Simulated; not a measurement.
**Run report: SiHCl, frequency calculation**

The run: frequency calculation of SiHCl. Method and program: PBE/def2-SVP, RKS.

The geometry was optimised with PBE/def2-SVP. Figures and captions count atoms from 1; the log counts them from 0 in places.

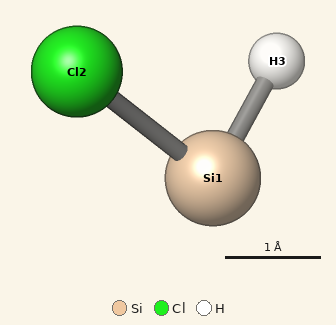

Figure 1. The structure (ball-and-stick view, seen at an oblique angle; atoms are numbered from 1 in the order of the input). Bond lengths as drawn: Cl–Si 2.11 Å and H–Si 1.55 Å.

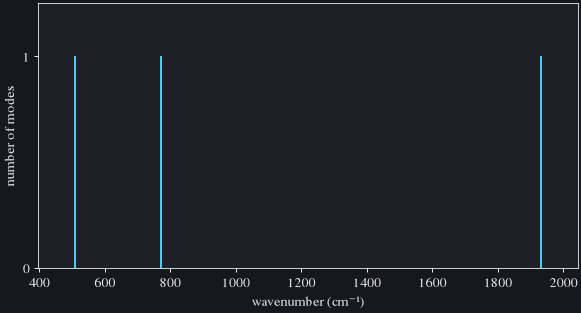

Figure 2. Harmonic vibrational wavenumbers from the force constants; neighbouring modes closer than 6 cm⁻¹ are counted in one stick. 3 modes from 511 to 1932 cm⁻¹, none imaginary.

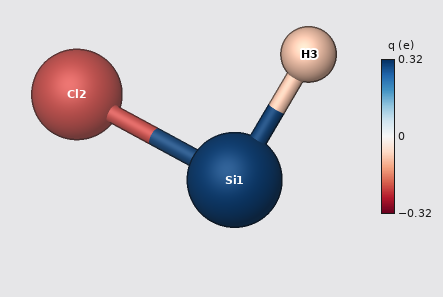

Figure 3. Mulliken charges, as the colour of each atom (ball-and-stick view, seen at a tilt; atoms are numbered from 1 in the order of the input). By element: Si +0.30, Cl −0.22 and H −0.09 e.

These pictures come from the run below.

### The input
```yaml
basis:
  gaussian:
    orbitals: def2-SVP
crystal:
  periodic: [false, false, false]
  atoms:
    - {symbol: Si, position_ang: [-0.554037, 0.578117, -0.236223]}
    - {symbol: Cl, position_ang: [1.297520, 0.362021, 0.749340]}
    - {symbol: H, position_ang: [-0.743493, -0.940138, -0.513116]}
hamiltonian:
  xc: {name: PBE}
phonons:
  temperatures: {t_min: 298.15, t_max: 298.15, t_step: 1}
```

Run as:
```bash
dft run job.yaml --threads 1 --pin off --max-ram 3480MiB --events-out events.jsonl --progress --plain --runs-dir runs
```

### What the program printed
```
Functional definition: PBE
  name "PBE"
  parameter kappa = 0.804
  parameter beta = 0.06672455060314922
  exchange = pbe_x(kappa = kappa, mu = beta*pi^2/3)
  correlation = pbe_c(beta = beta)
449 factors; their error is unknown
mean field evaluation 1: about -20399.9561 eV, gradient 1.2e1 eV
mean field evaluation 2: about -20399.7832 eV, gradient 1.4e1 eV
mean field evaluation 4: about -20400.4344 eV, gradient 8.5e-1 eV
mean field evaluation 8: about -20400.3971 eV, gradient 1.6e-2 eV
mean field -20400.39707030 eV, -749.7007644477 hartree, gradient 6.9e-5 eV, S^2 0.000000; 0 other end points of the search recorded, 0 dependent functions left out
the calculation of the forces begins
reference -20400.39709468 eV, -749.7007653436 hartree; 16, 16 occupied and 25, 25 virtual orbitals, 449 factors
these checks for a lower state are left out or cut short: stability, starts, cluster_reference, orbital_swaps, neighbouring_geometries, increment
449 factors; their error is unknown
mean field evaluation 16: about -20400.3970 eV, gradient 9.4e-2 eV
mean field -20400.39702210 eV, -749.7007626765 hartree, gradient 9.0e-7 eV, S^2 0.000000; 0 other end points of the search recorded, 0 dependent functions left out
the calculation of the forces begins
reference -20400.39704648 eV, -749.7007635725 hartree; 16, 16 occupied and 25, 25 virtual orbitals, 449 factors
these checks for a lower state are left out or cut short: stability, starts, cluster_reference, orbital_swaps, neighbouring_geometries, increment
449 factors; their error is unknown
mean field -20400.39701782 eV, -749.7007625190 hartree, gradient 9.9e-7 eV, S^2 0.000000; 0 other end points of the search recorded, 0 dependent functions left out
the calculation of the forces begins
reference -20400.39704219 eV, -749.7007634147 hartree; 16, 16 occupied and 25, 25 virtual orbitals, 449 factors
these checks for a lower state are left out or cut short: stability, starts, cluster_reference, orbital_swaps, neighbouring_geometries, increment
449 factors; their error is unknown
mean field evaluation 32: about -20400.3970 eV, gradient 1.2e-4 eV
mean field -20400.39704559 eV, -749.7007635395 hartree, gradient 2.0e-6 eV, S^2 0.000000; 0 other end points of the search recorded, 0 dependent functions left out
the calculation of the forces begins
reference -20400.39706996 eV, -749.7007644353 hartree; 16, 16 occupied and 25, 25 virtual orbitals, 449 factors
these checks for a lower state are left out or cut short: stability, starts, cluster_reference, orbital_swaps, neighbouring_geometries, increment
449 factors; their error is unknown
mean field -20400.39704758 eV, -749.7007636128 hartree, gradient 1.4e-6 eV, S^2 0.000000; 0 other end points of the search recorded, 0 dependent functions left out
the calculation of the forces begins
reference -20400.39707196 eV, -749.7007645089 hartree; 16, 16 occupied and 25, 25 virtual orbitals, 449 factors
these checks for a lower state are left out or cut short: stability, starts, cluster_reference, orbital_swaps, neighbouring_geometries, increment
449 factors; their error is unknown
mean field -20400.39702057 eV, -749.7007626203 hartree, gradient 1.2e-6 eV, S^2 0.000000; 0 other end points of the search recorded, 0 dependent functions left out
the calculation of the forces begins
reference -20400.39704495 eV, -749.7007635161 hartree; 16, 16 occupied and 25, 25 virtual orbitals, 449 factors
these checks for a lower state are left out or cut short: stability, starts, cluster_reference, orbital_swaps, neighbouring_geometries, increment
449 factors; their error is unknown
mean field -20400.39702427 eV, -749.7007627562 hartree, gradient 9.0e-7 eV, S^2 0.000000; 0 other end points of the search recorded, 0 dependent functions left out
the calculation of the forces begins
reference -20400.39704865 eV, -749.7007636521 hartree; 16, 16 occupied and 25, 25 virtual orbitals, 449 factors
these checks for a lower state are left out or cut short: stability, starts, cluster_reference, orbital_swaps, neighbouring_geometries, increment
449 factors; their error is unknown
mean field -20400.39706829 eV, -749.7007643738 hartree, gradient 1.8e-6 eV, S^2 0.000000; 0 other end points of the search recorded, 0 dependent functions left out
the calculation of the forces begins
reference -20400.39709267 eV, -749.7007652697 hartree; 16, 16 occupied and 25, 25 virtual orbitals, 449 factors
these checks for a lower state are left out or cut short: stability, starts, cluster_reference, orbital_swaps, neighbouring_geometries, increment
449 factors; their error is unknown
mean field evaluation 64: about -20400.4377 eV, gradient 7.1e-2 eV
mean field -20400.39706858 eV, -749.7007643845 hartree, gradient 2.1e-6 eV, S^2 0.000000; 0 other end points of the search recorded, 0 dependent functions left out
the calculation of the forces begins
reference -20400.39709296 eV, -749.7007652803 hartree; 16, 16 occupied and 25, 25 virtual orbitals, 449 factors
these checks for a lower state are left out or cut short: stability, starts, cluster_reference, orbital_swaps, neighbouring_geometries, increment
449 factors; their error is unknown
mean field -20400.39706246 eV, -749.7007641597 hartree, gradient 2.1e-6 eV, S^2 0.000000; 0 other end points of the search recorded, 0 dependent functions left out
the calculation of the forces begins
reference -20400.39708684 eV, -749.7007650556 hartree; 16, 16 occupied and 25, 25 virtual orbitals, 449 factors
these checks for a lower state are left out or cut short: stability, starts, cluster_reference, orbital_swaps, neighbouring_geometries, increment
449 factors; their error is unknown
mean field -20400.39706305 eV, -749.7007641814 hartree, gradient 7.8e-7 eV, S^2 0.000000; 0 other end points of the search recorded, 0 dependent functions left out
the calculation of the forces begins
reference -20400.39708743 eV, -749.7007650773 hartree; 16, 16 occupied and 25, 25 virtual orbitals, 449 factors
these checks for a lower state are left out or cut short: stability, starts, cluster_reference, orbital_swaps, neighbouring_geometries, increment
449 factors; their error is unknown
mean field -20400.39705112 eV, -749.7007637428 hartree, gradient 1.3e-6 eV, S^2 0.000000; 0 other end points of the search recorded, 0 dependent functions left out
the calculation of the forces begins
reference -20400.39707550 eV, -749.7007646389 hartree; 16, 16 occupied and 25, 25 virtual orbitals, 449 factors
these checks for a lower state are left out or cut short: stability, starts, cluster_reference, orbital_swaps, neighbouring_geometries, increment
449 factors; their error is unknown
mean field evaluation 96: about -20400.3970 eV, gradient 1.1e-6 eV
mean field -20400.39704882 eV, -749.7007636585 hartree, gradient 1.0e-6 eV, S^2 0.000000; 0 other end points of the search recorded, 0 dependent functions left out
the calculation of the forces begins
reference -20400.39707320 eV, -749.7007645542 hartree; 16, 16 occupied and 25, 25 virtual orbitals, 449 factors
Total energy: -20400.39709468 eV, -749.7007653436 hartree
Atom 0 at    -0.554037     0.578117    -0.236223 Å, force     0.000792     0.000552     0.000495 eV/Å
Atom 1 at     1.297520     0.362021     0.749340 Å, force    -0.000717     0.000079    -0.000382 eV/Å
Atom 2 at    -0.743493    -0.940138    -0.513116 Å, force    -0.000074    -0.000631    -0.000113 eV/Å
Dipole moment:    -0.148032    -0.034026    -0.084659 e Å
Vibrations: 511.42 773.16 1931.67 cm⁻¹, zero-point energy 0.199382 eV
```

### Key numbers

```csv
quantity,value
outcome,converged
total energy,−749.700765 hartree
basis functions,41
largest force,0.001 eV/Å
zero-point energy,0.007327 hartree
dipole moment,0.84 D
"wavenumbers, lowest and highest",511 and 1932 cm⁻¹
hardware,"1 thread of Intel Xeon (Sapphire Rapids), 64 GiB of memory available, shared host"
wall time,6 s
peak memory,0.11 GiB
```
